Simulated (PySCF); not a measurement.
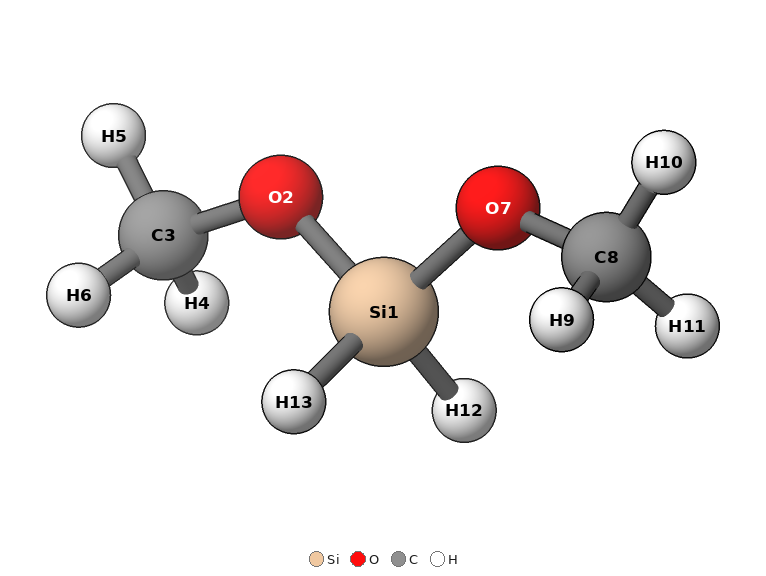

The geometry was computed by an optimisation with PBE0-D3(BJ)/def2-SVP. No frequency run is at hand to confirm it as a minimum. Level of theory: delta-SCF UKS SCAN, pcX-2 on the ionised atom (unc-x2c-TZVPall on a metal), pcseg-1 elsewhere, spin-free X2C (PySCF 2.14.0).

Give the core-electron binding energies (to vacuum; p and d levels without spin–orbit splitting) of Si1 1s, Si1 2p, O2 1s, C3 1s.

```json
{"atom": "Si1", "level": "1s", "binding energy (eV)": "1847.8"}
{"atom": "Si1", "level": "2p", "binding energy (eV)": "107.9"}
{"atom": "O2", "level": "1s", "binding energy (eV)": "538.1"}
{"atom": "C3", "level": "1s", "binding energy (eV)": "292.6"}
```

Run time: the PySCF run behind this (13 atoms in its input) took 23 s of wall time on one thread of Arm Neoverse V1, with a peak memory of 0.47 GiB. The host was shared, so the time is rough.
